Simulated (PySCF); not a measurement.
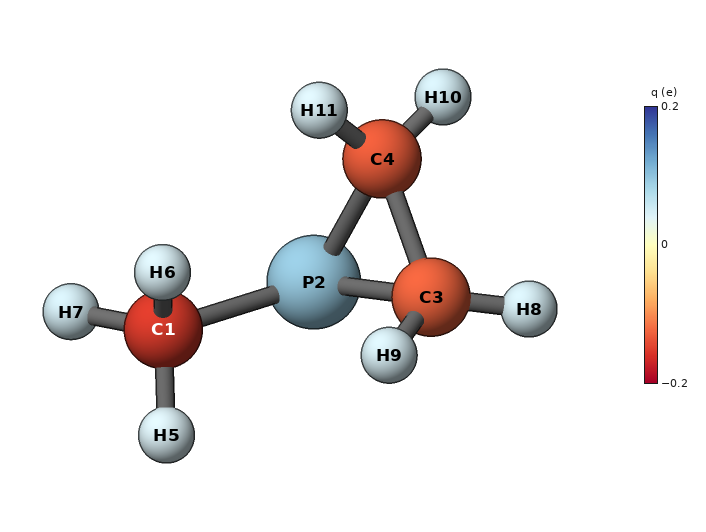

Atoms are coloured by their Hirshfeld charges. Geometry: a distorted geometry made from a computed GFN2-xTB structure, not a minimum. Method: PBE0/pcSseg-1, gas phase (PySCF 2.14.0).

**Which atom carries the highest charge (most positive or least negative)?**

P2 (0.09 e).

**And the lowest?**

C1 (−0.15 e).

List the Hirshfeld charges.

```json
{"atom": "C1", "value (e)": "−0.15"}
{"atom": "P2", "value (e)": "0.09"}
{"atom": "C3", "value (e)": "−0.12"}
{"atom": "C4", "value (e)": "−0.13"}
{"atom": "H5", "value (e)": "0.04"}
{"atom": "H6", "value (e)": "0.04"}
{"atom": "H7", "value (e)": "0.05"}
{"atom": "H8", "value (e)": "0.05"}
{"atom": "H9", "value (e)": "0.04"}
{"atom": "H10", "value (e)": "0.05"}
{"atom": "H11", "value (e)": "0.04"}
```

The PBE0/pcSseg-1 NMR shielding run behind this (11 atoms in its input) took 27 s of wall time on one thread (processor not recorded).
